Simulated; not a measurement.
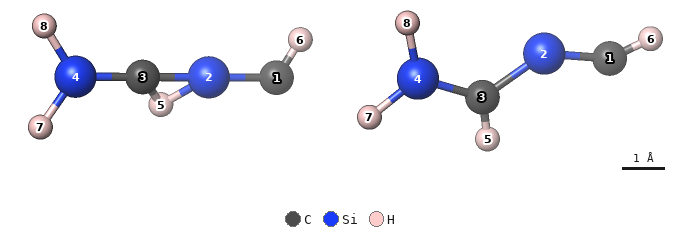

Two geometries of C2H4Si2, drawn at one scale. One is the start of a relaxation, the other its converged end. The picture is a ball-and-stick view, seen at a tilt.

Method: RKS PBE-D4/def2-SVP. (force threshold 0.03 eV/Å; at most 250 steps)

Question: Which of the two is the end point?

Answer: The right one is the relaxed one. Over 9 accepted moves (10 points after the start) the energy falls by 301.7 kJ/mol. The largest force component goes from 6.1 to 0.011 eV/Å. The line search rejected the trial step at point 8 of the run, counted from 0. The largest move after the best rigid fit is that of H5, 0.91 Å. Largest moves by element: H 0.91 Å, Si 0.60 Å, C 0.56 Å. Some distances before and after: Si2–H5 1.420 → 2.508 Å, Si2–C3 1.648 → 1.823 Å, C3–H5 1.221 → 1.105 Å, C3–Si4 1.672 → 1.736 Å. Bonds break, among them: Si2–H5 (1.42 → 2.51 Å). Bond angles that change, for instance: Si2–C3–H5 57.0° → 115.7°, Si2–C3–Si4 179.9° → 125.7°, C1–Si2–C3 180.0° → 137.5°. Cost: 15 s on 2 threads of Arm Neoverse V2, with other jobs on the host.
